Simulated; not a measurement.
```sh
dft run in.yaml --threads 2 --pin off --events-out ev --progress --plain --max-ram 4352MiB
```

```yaml
crystal:
  periodic: [false, false, false]
  atoms:
    - {symbol: N, position_ang: [-0.675849, 1.618990, -0.796131]}
    - {symbol: C, position_ang: [-0.110681, 0.591645, -0.239727]}
    - {symbol: B, position_ang: [0.848116, -0.511483, -0.258263]}
    - {symbol: C, position_ang: [-0.431217, -0.379749, 0.679850]}
    - {symbol: H, position_ang: [-0.235142, 2.085075, -1.574092]}
    - {symbol: H, position_ang: [-1.557323, 1.987129, -0.470247]}
    - {symbol: H, position_ang: [1.805168, -1.157728, -0.481784]}
    - {symbol: H, position_ang: [-1.270519, -0.645857, 1.314187]}
    - {symbol: H, position_ang: [0.469190, -0.989417, 1.053441]}
basis:
  gaussian: {orbitals: def2-TZVPP}
total_charge: 1
hamiltonian: {xc: pbe, dispersion: d4}
```

What structure does this define?

The species is C2H5BN(+). This geometry has C1 symmetry. Coordination, clear cases only: 1 N trigonal planar.

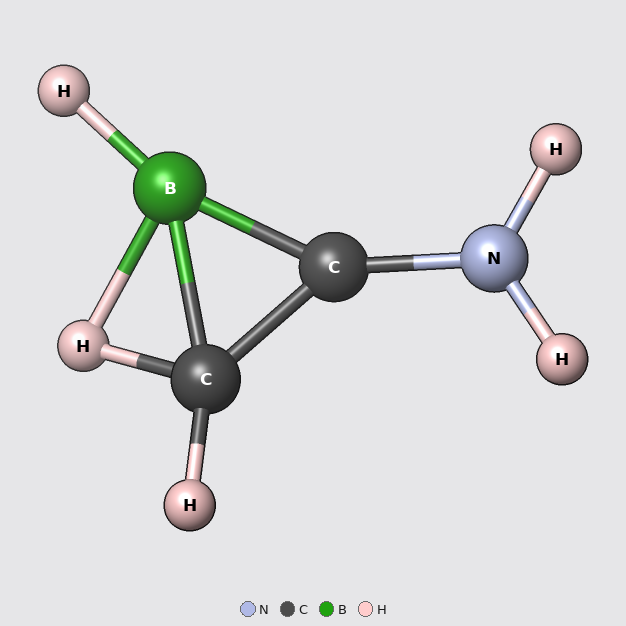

The PBE-D4/def2-TZVPP run behind this (9 atoms in its input) took 1.8 s of wall time on 2 threads of Arm Neoverse V2. The host was shared with other jobs. The program was a development build.
